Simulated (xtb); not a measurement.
# C2Cl2O2 (SMILES O=C(Cl)C(=O)Cl): GFN-FF

Aim: the energy change on altering one bond length of C2Cl2O2 at GFN-FF, from 2 runs. 

The results are computed with xtb 6.7.1.

6 further runs of the same task are left out: 6 set aside as unsound or not needed.

### Step 1. The system as given

C2Cl2O2 has 6 atoms, charge 0, and is taken as a singlet. SMILES: `O=C(Cl)C(=O)Cl`. The coordinates come from a GFN2-xTB relaxation. This is one conformer, not always the lowest.

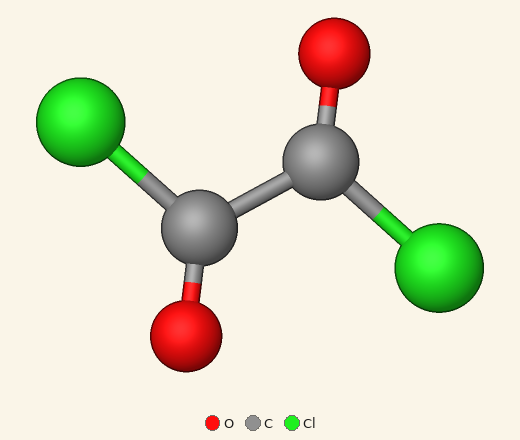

Viewed from a chosen angle; oxygen red, carbon grey, chlorine green.

### Step 2. Energy and gradient at GFN-FF

Contents of mol.xyz:

```xyz
6

O     -0.67018000     0.05958000    -1.61304000
C     -0.36203000    -0.38069000    -0.55754000
Cl    -0.68402000    -2.01068000    -0.06820000
C      0.36350000     0.38017000     0.55677000
O      0.68312000    -0.06373000     1.60745000
Cl     0.66962000     2.01535000     0.07456000
```

Run with:

```bash
$ xtb mol.xyz --gff --grad --parallel 1 | tee out.txt
```

What it wrote (excerpt; [...] marks lines left out):

```text
* xtb version 6.7.1
[...]
         ::                     SUMMARY                     ::
         :::::::::::::::::::::::::::::::::::::::::::::::::::::
         :: total energy              -0.891399273419 Eh    ::
         :: gradient norm              0.115966786556 Eh/a0 ::
         ::.................................................::
         :: bond energy               -0.858512520354 Eh    ::
         :: angle energy               0.005691358335 Eh    ::
         :: torsion energy             0.000000395164 Eh    ::
         :: repulsion energy           0.070081699467 Eh    ::
         :: electrostat energy        -0.105242342950 Eh    ::
         :: dispersion energy         -0.003606915420 Eh    ::
         :: HB energy                  0.000000000000 Eh    ::
         :: XB energy                  0.000000000000 Eh    ::
         :: bonded atm energy          0.000189052341 Eh    ::
         :: external energy            0.000000000000 Eh    ::
         :: add. restraining           0.000000000000 Eh    ::
         :: total charge              -0.000000000000 e     ::
[...]
molecular dipole:
                 x           y           z       tot (Debye)
 q only:       -0.013       0.004       0.006       0.038
           -------------------------------------------------
          | TOTAL ENERGY               -0.891399273419 Eh   |
          | GRADIENT NORM               0.115966786556 Eh/α |
           -------------------------------------------------
########################################################################
[WARNING] Runtime exception occurred
-1- gfnff_setup: Could not read topology file.
########################################################################
[...]
```

Standard error:

```text
normal termination of xtb
```

Run time: 0.022 s. Hardware: 1 thread of Intel Xeon Platinum 8375C at 2.90GHz (Ice Lake), shared host.

### Step 3. The distorted shape, same level

Contents of geom.xyz:

```xyz
6
C2Cl2O2
O     -0.718118     0.126158    -1.770624
C     -0.409968    -0.314112    -0.715124
Cl    -0.731958    -1.944102    -0.225784
C      0.315562     0.446748     0.399186
O      0.683120    -0.063730     1.607450
Cl     0.621682     2.081928    -0.083024
```

Run with:

```bash
$ xtb geom.xyz -c 0 --gff --grad | tee xtb.out
```

What it wrote (excerpt; [...] marks lines left out):

```text
* xtb version 6.7.1
[...]
         ::                     SUMMARY                     ::
         :::::::::::::::::::::::::::::::::::::::::::::::::::::
         :: total energy              -0.868704361805 Eh    ::
         :: gradient norm              0.181950604784 Eh/a0 ::
         ::.................................................::
         :: bond energy               -0.818327289276 Eh    ::
         :: angle energy               0.005549264424 Eh    ::
         :: torsion energy             0.000000283674 Eh    ::
         :: repulsion energy           0.047783180597 Eh    ::
         :: electrostat energy        -0.100001862277 Eh    ::
         :: dispersion energy         -0.003584464394 Eh    ::
         :: HB energy                  0.000000000000 Eh    ::
         :: XB energy                  0.000000000000 Eh    ::
         :: bonded atm energy         -0.000123474552 Eh    ::
         :: external energy            0.000000000000 Eh    ::
         :: add. restraining           0.000000000000 Eh    ::
         :: total charge               0.000000000000 e     ::
[...]
molecular dipole:
                 x           y           z       tot (Debye)
 q only:       -0.025       0.038      -0.045       0.163
           -------------------------------------------------
          | TOTAL ENERGY               -0.868704361805 Eh   |
          | GRADIENT NORM               0.181950604784 Eh/α |
           -------------------------------------------------
########################################################################
[WARNING] Runtime exception occurred
-1- gfnff_setup: Could not read topology file.
########################################################################
[...]
```

Standard error:

```text
normal termination of xtb
```

Run time: 0.026 s. Hardware: 1 thread of Intel Xeon Platinum 8375C at 2.90GHz (Ice Lake), shared host.

### Step 4. Results

Level: GFN-FF.

| quantity | value |
| --- | --- |
| first shape: steric energy (arbitrary zero) | -0.89140 Eh |
| first shape: dipole moment (from atomic charges) | 0.04 D |
| first shape: dispersion energy | -9.47 kJ/mol |
| first shape: largest force on an atom | 3.889 eV/Å |
| distorted shape: steric energy (arbitrary zero) | -0.86870 Eh |
| distorted shape: dipole moment (from atomic charges) | 0.16 D |
| distorted shape: dispersion energy | -9.41 kJ/mol |
| distorted shape: largest force on an atom | 6.915 eV/Å |
| energy change with the C4–O5 bond stretched from 1.185 to 1.362 Å | 0.618 eV |

With the C4–O5 bond stretched from 1.185 to 1.362 Å the energy rises by 0.62 eV (14.2 kcal/mol). The first shape isn't relaxed at this level, so the change isn't measured from a minimum. The largest force (first shape) is 3.89 eV/Å: the shape isn't a stationary point for this species at this level.
